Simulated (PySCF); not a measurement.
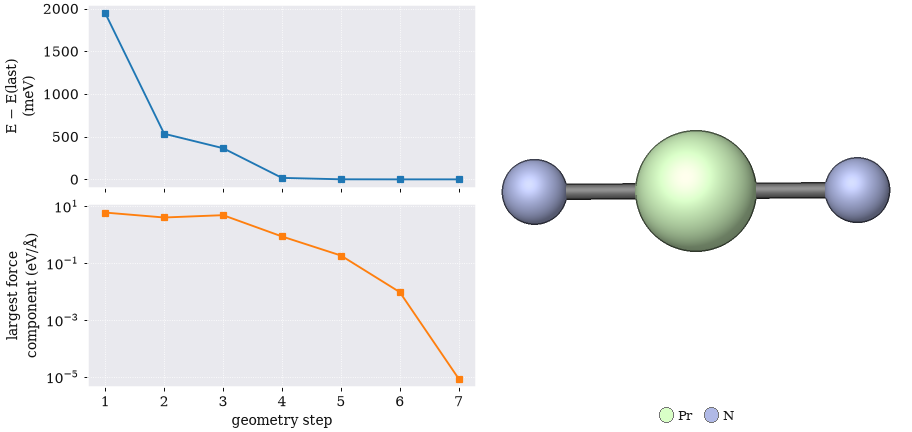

Beside the plot: the molecule at the start.

History of a geometry optimisation. The run: PrN2- molecule (charge −1), by RKS-based PBE0, Pr def2-SVP with ECP28, N def2-SVP; non-relativistic Hamiltonian with scalar-relativistic core potentials; density fitting (PySCF 2.14.0). The start has point group D∞h, which is kept. A held symmetry can leave a saddle point.

The optimisation met its thresholds at geometry 7, counting the start as the first. The energy fell by about 1900 meV from the first step to the last. The largest force component goes from about 5.9 eV/Å at the start to 9 × 10⁻⁶ eV/Å at the end.

Cost: the PySCF run behind this (3 atoms in its input) took 13 s on 4 threads (processor not recorded).
